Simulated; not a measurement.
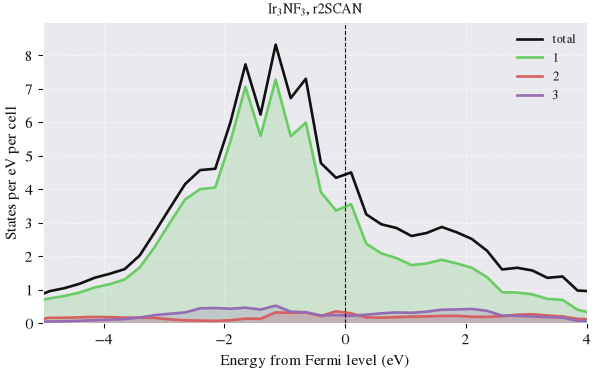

Density of states. Energies are counted from the Fermi level. The partial curves are projected on Löwdin-orthogonalised atomic shells.

System: Ir3NF3, space group Pm-3m, 7 atoms in the cell, a structure borrowed from another compound.

Level of theory: DFT with r2SCAN, PAW plane waves, no spin polarisation, 8×8×8 k mesh, 500 eV cutoff.

Assign each number in the legend. The candidates: F 2p, Ir 5d, N 2p.

Answer. 1 is Ir 5d; 2 is N 2p; 3 is F 2p.

What is the density of states at the Fermi level?

Answer. It is a metal. The density of states at the Fermi level is about 4.4 per eV and cell (mean within 0.25 eV), or 0.63 per atom.

The structure was built from a prototype or by substitution, so it need not be a known phase. The electron count is odd and the run has no spin polarisation, so a magnetic state may lie lower. The cell is at 77 GPa in this functional. Spin-orbit coupling is left out, which matters for Ir.

Timing: the run behind this (7 atoms in its input) took 87 s of wall time on one thread (processor not recorded). The program was a development build.
